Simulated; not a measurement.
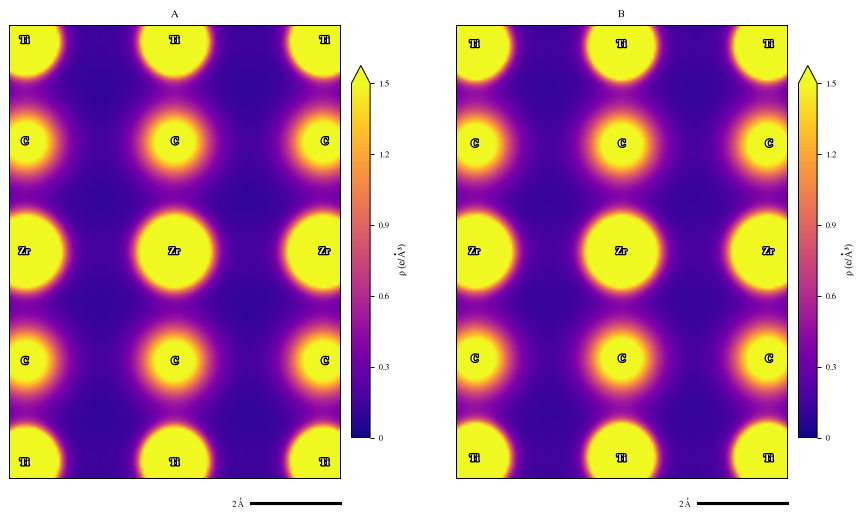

Zr3TiC4. The valence pseudo-density of two cells that differ in size, on the (010) plane of each (indices in the axes of the calculation cell), at one length scale and on one colour scale: A has 13.2 Å³ an atom and B 12.4.

Space group P4/mmm; a structure generated by program, which may or may not match a known phase; computed without spin polarisation.

These are results of an electronic-structure code, DFT PBE, scalar-relativistic, plane waves, PAW, not measurements.

In a PAW calculation such maps are meaningful between the atoms, not at the nuclei.

The larger cell:

```xyz
8
Lattice="3.3441 0.0000 0.0000 0.0000 3.3441 0.0000 0.0000 0.0000 9.4133" Properties=species:S:1:pos:R:3 pbc="T T T"
Zr    0.0000    0.0000    2.2779
Zr    1.6720    1.6720    4.7067
Zr    0.0000    0.0000    7.1354
Ti    1.6720    1.6720    0.0000
C     0.0000    0.0000    0.0000
C     1.6720    1.6720    2.2577
C     0.0000    0.0000    4.7067
C     1.6720    1.6720    7.1556
```

The smaller cell: a = 3.280 Å, b = 3.280 Å, c = 9.233 Å, α = 90.00°, β = 90.00°, γ = 90.00°.

What does the compression do to the bonding and the properties?

From the larger cell to the smaller, one Zr–C contact goes from 2.45 to 2.40 Å, and the density at its midpoint from 0.37 to 0.41 e/Å³; Ti–C goes from 2.26 to 2.22 Å, and the density at its midpoint from 0.44 to 0.47 e/Å³; the pressure goes from −12 to 0.0 GPa.

Wall times with 8 atoms in the input: PBE fixed-volume relaxation, 67 s; PBE single point, 98 s. They ran on one thread of Arm Neoverse V2. Launch command: `dft run input.yaml --threads 1 --pin off --max-ram 2560MiB --backend cpu --events-out ev --progress --plain --runs-dir out`. The times give a sense of scale, and aren't a controlled comparison. The hosts were shared with other jobs. The program was a development build.
